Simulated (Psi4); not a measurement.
# B2PLYP/cc-pVDZ (density fitting for correlation) run of C3H6O (propionaldehyde)

What is the vertical ionisation energy of C3H6O (propionaldehyde) at B2PLYP/cc-pVDZ (density fitting for correlation)? 

Program for the calculation: Psi4 1.11.

## (1) The structure to begin with

C3H6O has 10 atoms, charge 0, and is taken as a singlet. SMILES: `CCC=O`. The shape is that of a PBE0-D4/def2-TZVP optimisation. This is one conformer, not always the lowest.

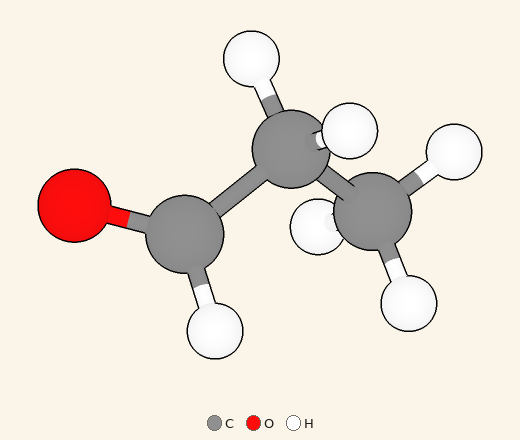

Viewed from a chosen angle; carbon grey, oxygen red, hydrogen white.

## (2) The energy at B2PLYP/cc-pVDZ (density fitting for correlation)

The input, c3h6o.dat:

```
memory 2.2 GB

molecule geom {
  0 1
  C     -1.33735918     1.04182491     1.38804163
  C      0.01887836    -1.15522737     0.11207966
  C      1.70950294    -0.26108456    -1.97720155
  O      1.65702525    -1.01451837    -4.11480305
  H     -2.44003327     0.38410573     3.00086619
  H      0.00487549     2.45201413     2.07881212
  H     -2.62539650     1.98132115     0.07770554
  H     -1.30007488    -2.54485638    -0.65184213
  H      1.22854875    -2.11518935     1.49726780
  H      3.08407083     1.23157231    -1.41090732
  units bohr
  symmetry c1
  no_reorient
  no_com
}

set globals {
  reference            rks
  puream               true
  e_convergence        1e-09
  d_convergence        1e-08
  scf_type             pk
  dft_radial_points    99
  dft_spherical_points 590
  num_frozen_docc      4
}

energy("b2plyp/cc-pVDZ")
```

The run is started by

```
$ psi4 c3h6o.dat c3h6o.out -n 1
```

c3h6o.out:

```text
[...]
  Running in c1 symmetry.
[...]
  Nuclear repulsion =  117.065189277501304
[...]
  Multiplicity = 1
[...]
  Nalpha       = 16
  Nbeta        = 16
[...]
    Number of basis functions: 86
[...]
   @RKS iter   1:  -192.56681973251082   -4.94071e-01   7.00590e-03 ADIIS/DIIS
[...]
   @RKS iter  12:  -192.74884964295177   -5.11591e-12   8.13437e-09 DIIS
[...]
    Orbital Energies [Eh]
    ---------------------
    Doubly Occupied:
       1A    -19.733580     2A    -10.717793     3A    -10.636743
       4A    -10.633921     5A     -1.195946     6A     -0.909793
       7A     -0.763914     8A     -0.664783     9A     -0.560300
      10A     -0.531372    11A     -0.514926    12A     -0.474490
      13A     -0.450197    14A     -0.429126    15A     -0.411733
      16A     -0.318705
[...]
  @RKS Final Energy:  -192.74884964295177
   => Energetics <=
    Nuclear Repulsion Energy =            117.0651892775013039
    One-Electron Energy =                -492.3995605842482064
    Two-Electron Energy =                 195.5634288742215574
    DFT Exchange-Correlation Energy =     -12.9779072104264301
    Empirical Dispersion Energy =           0.0000000000000000
    VV10 Nonlocal Energy =                  0.0000000000000000
    Total Energy =                       -192.7488496429517681
[...]
 Multipole Moments:
 ------------------------------------------------------------------------------------
     Multipole            Electronic (a.u.)      Nuclear  (a.u.)        Total (a.u.)
 ------------------------------------------------------------------------------------
 L = 1.  Multiply by 2.5417464519 to convert [e a0] to [Debye]
 Dipole X            :        -13.7091631           13.5543251           -0.1548380
 Dipole Y            :          9.2267545           -8.9741015            0.2526530
 Dipole Z            :         32.2500325          -31.1890038            1.0610288
 Magnitude           :                                                    1.1016308
[...]
```

It took 25 s on 1 thread of AMD EPYC 7R43 (Zen 3), shared host; peak memory 1 GiB.

## (3) The doublet cation, same level

The input, c3h6o.in:

```
memory 2.2 GB

molecule {
  1 2
  C     -0.707700     0.551310     0.734520
  C      0.009990    -0.611320     0.059310
  C      0.904630    -0.138160    -1.046290
  O      0.876860    -0.536860    -2.177460
  H     -1.291210     0.203260     1.587990
  H      0.002580     1.297550     1.100060
  H     -1.389300     1.048470     0.041120
  H     -0.687970    -1.346680    -0.344940
  H      0.650120    -1.119310     0.792320
  H      1.632020     0.651720    -0.746620
  units angstrom
  symmetry c1
  no_reorient
  no_com
}

set basis cc-pVDZ
set reference uks
set puream true
set e_convergence 1e-09
set d_convergence 1e-08
set scf_type pk
set dft_radial_points 99
set dft_spherical_points 590
set num_frozen_docc 4
set maxiter 100

energy('b2plyp')
print_variables()
```

The run is started by

```
$ psi4 c3h6o.in c3h6o.out -n 1
```

c3h6o.out:

```text
[...]
  Running in c1 symmetry.
[...]
  Nuclear repulsion =  117.065189229415580
[...]
  Multiplicity = 2
[...]
  Nalpha       = 16
  Nbeta        = 15
[...]
    Number of basis functions: 86
[...]
   @UKS iter   1:  -192.27679461096744   -2.04046e-01   5.35030e-03 DIIS/ADIIS
[...]
   @UKS iter  16:  -192.40349752665341   -3.95062e-12   9.86410e-09 DIIS
[...]
   @S^2 Observed:                7.639393986E-01
[...]
    Orbital Energies [Eh]
    ---------------------
    Alpha Occupied:
       1A    -20.164243     2A    -11.038345     3A    -10.891084
       4A    -10.827050     5A     -1.601053     6A     -1.162732
       7A     -1.011843     8A     -0.963473     9A     -0.904873
      10A     -0.846943    11A     -0.823131    12A     -0.741070
      13A     -0.709826    14A     -0.670230    15A     -0.636742
      16A     -0.627945
    Alpha Virtual:
      17A     -0.256099    18A     -0.090671    19A     -0.061406
      20A     -0.028965    21A     -0.014454    22A      0.002241
      23A      0.025415    24A      0.048883    25A      0.074280
[...]
  @UKS Final Energy:  -192.40349752665341
   => Energetics <=
    Nuclear Repulsion Energy =            117.0651892294155800
    One-Electron Energy =                -483.5152121028909278
    Two-Electron Energy =                 186.8444294050309225
    DFT Exchange-Correlation Energy =     -12.7979040582089905
    Empirical Dispersion Energy =           0.0000000000000000
    VV10 Nonlocal Energy =                  0.0000000000000000
    Total Energy =                       -192.4034975266534104
  UHF NO Occupations:
  HONO-2 :   14  A 1.9972796
  HONO-1 :   15  A 1.9970882
[...]
 Multipole Moments:
 ------------------------------------------------------------------------------------
     Multipole            Electronic (a.u.)      Nuclear  (a.u.)        Total (a.u.)
 ------------------------------------------------------------------------------------
 L = 1.  Multiply by 2.5417464519 to convert [e a0] to [Debye]
 Dipole X            :        -12.5065546           13.5543252            1.0477706
 Dipole Y            :          8.8183837           -8.9741015           -0.1557178
 Dipole Z            :         30.3561800          -31.1890037           -0.8328237
 Magnitude           :                                                    1.3474667
[...]
```

Run time: 47 s. Hardware: 1 thread of AMD EPYC 7R43 (Zen 3), shared host; peak memory 1 GiB.

## (4) Summary of results

At B2PLYP/cc-pVDZ (density fitting for correlation), 4 core orbitals frozen:

| quantity | value |
| --- | --- |
| singlet C3H6O: total energy | -192.94703 Eh |
| singlet C3H6O: HOMO energy (SCF part's orbitals) | -8.67 eV |
| singlet C3H6O: LUMO energy (SCF part's orbitals) | 1.33 eV |
| singlet C3H6O: HOMO–LUMO gap (SCF part's orbitals) | 10.00 eV |
| doublet cation: total energy | -192.58948 Eh |
| doublet cation: HOMO energy (SCF part's orbitals) (highest over α and β) | -17.06 eV |
| doublet cation: LUMO energy (SCF part's orbitals) (lowest over α and β) | -10.11 eV |
| doublet cation: ⟨S²⟩ | 0.764 |
| vertical ionisation energy (to the doublet cation) | 9.730 eV |

What this shows: The vertical ionisation energy comes to 9.73 eV (224 kcal/mol). The negative HOMO energy of the first species, 8.67 eV, lies 1.06 eV below that difference.
